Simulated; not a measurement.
# U-wB97M-V/3-21G run of CN (SMILES [C]#N)

Aim: the electronic atomisation energy of CN at U-wB97M-V/3-21G, from 3 runs. 

The calculation is run with an electronic-structure code.

### 1 Starting point

CN: 2 atoms, total charge 0, spin state doublet. SMILES: `[C]#N`. Geometry: relaxed at PBE0-D4/def2-TZVP.

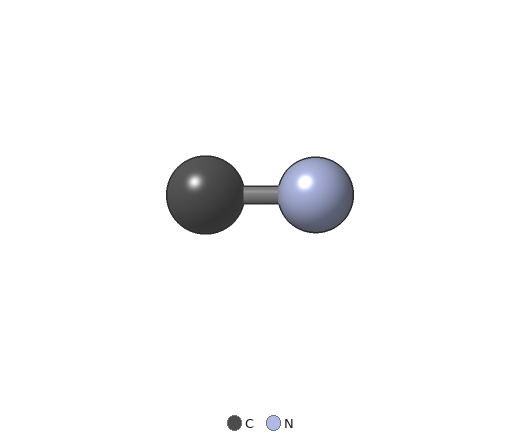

Viewed from a chosen angle; carbon dark grey, nitrogen light blue.

### 2 The energy at U-wB97M-V/3-21G

job.yaml reads:

```yaml
crystal:
  periodic: [false, false, false]
  atoms:
    - symbol: C
      position_ang: [0.495600, -0.160400, 0.255200]
    - symbol: N
      position_ang: [-0.495600, 0.160400, -0.255200]
basis:
  gaussian:
    orbitals: 3-21G.json
magnetization:
  spin_polarized: true
  initial_magnetization: 1
hamiltonian:
  xc: {name: wB97M-V}
accuracy: high
```

The basis set 3-21G is read from a file made from the Basis Set Exchange's data (not shown).

The run is started by

```bash
$ dft run job.yaml --threads 1 --pin off --max-ram 2610MiB --events-out events.jsonl --progress --plain --runs-dir runs
```

Standard output:

```text
Warning: RAYON_NUM_THREADS=1 ignored (pool sized by the plan → 1); use --threads N
Functional definition: wB97M-V
  name "wB97M-V"
  parameter omega = 0.3/bohr
  parameter cx = 0.15
  parameter cx01 = 1.007
  parameter cx10 = 0.259
  parameter css00 = 0.443
  parameter css04 = -1.437
  parameter css10 = -4.535
  parameter css20 = -3.390
  parameter css43 = 4.278
  parameter cos00 = 1.000
  parameter cos10 = 1.358
  parameter cos20 = 2.924
  parameter cos21 = -8.812
  parameter cos60 = -1.390
  parameter cos61 = 9.142
  parameter b = 6.0
  parameter c = 0.01
  gx(w, u) = 1 - cx + cx01*u + cx10*w
  gss(w, u) = css00 + css04*u^4 + css10*w + css20*w^2 + css43*w^4*u^3
  gos(w, u) = cos00 + cos10*w + (cos20 + cos21*u)*w^2 + (cos60 + cos61*u)*w^6
  exchange = spin_sum(e_x_unif_sr(omega)*gx(b97_w, b97_u_x)) + cx*exact_x_sr(omega) + exact_x_lr(omega)
  correlation = spin_sum(e_c_pw_mod_same_spin*gss(b97_w, b97_u_same))
      + integral(e_c_pw_mod_opposite_spin*gos(b97_w_opposite, b97_u_opposite)) + vv10(b, c)
394 factors; integrals over basis functions are off by at most 4.9e-9 eV
123 factors; integrals over basis functions are off by at most 1.6e-9 eV
mean field evaluation 1: about -2506.4519 eV, gradient 1.9e1 eV
mean field evaluation 2: about -2502.8520 eV, gradient 3.6e1 eV
mean field evaluation 4: about -2507.9439 eV, gradient 6.3e-1 eV
mean field evaluation 8: about -2507.9809 eV, gradient 8.7e-2 eV
mean field evaluation 16: about -2507.9810 eV, gradient 5.3e-5 eV
mean field -2507.98096453 eV, -92.1666004758 hartree, gradient 7.1e-8 eV, S^2 0.757960; 1 other end points of the search recorded, 0 dependent functions left out
reference -2507.98096584 eV, -92.1666005240 hartree; 7, 6 occupied and 11, 12 virtual orbitals, 394 factors
Total energy: -2507.98096584 eV, -92.1666005240 hartree
```

Run time: 4.5 s. Hardware: 1 thread of Intel Xeon Platinum 8375C at 2.90GHz (Ice Lake), shared host; peak memory 0.27 GiB.

### 3 The C atom at the same level

run.yaml reads:

```yaml
crystal:
  periodic: [false, false, false]
  atoms:
    - {symbol: C, position_ang: [0.000000, 0.000000, 0.000000]}
basis:
  gaussian: {orbitals: 3-21G.json}
magnetization: {spin_polarized: true, initial_magnetization: 2}
hamiltonian: {xc: {name: wB97M-V}}
accuracy: high
```

The basis set 3-21G is read from a file made from the Basis Set Exchange's data (not shown).

Run the same way, it converges to -37.63157 Eh (log not shown).

### 4 The N atom

in.yaml reads:

```yaml
crystal:
  periodic: [false, false, false]
  atoms:
    - {symbol: "N", position_ang: [0.000000, 0.000000, 0.000000]}
basis:
  gaussian:
    orbitals: 3-21G.json
magnetization:
  spin_polarized: true
  initial_magnetization: 3
hamiltonian:
  xc: {name: wB97M-V}
accuracy: high
```

The basis set 3-21G is read from a file made from the Basis Set Exchange's data (not shown).

Run the same way, it converges to -54.28614 Eh (log not shown).

### 5 Results

At U-wB97M-V/3-21G:

| quantity | value |
| --- | --- |
| molecule: total energy | -92.16660 Eh |
| molecule: ⟨S²⟩ | 0.758 |
| C atom: total energy | -37.63157 Eh |
| C atom: ⟨S²⟩ | 2.000 |
| N atom: total energy | -54.28614 Eh |
| N atom: ⟨S²⟩ | 3.751 |
| electronic atomisation energy | 6.773 eV |

In words: Taking the molecule apart into free atoms costs 6.77 eV (156 kcal/mol), before zero-point energy and without spin-orbit coupling.
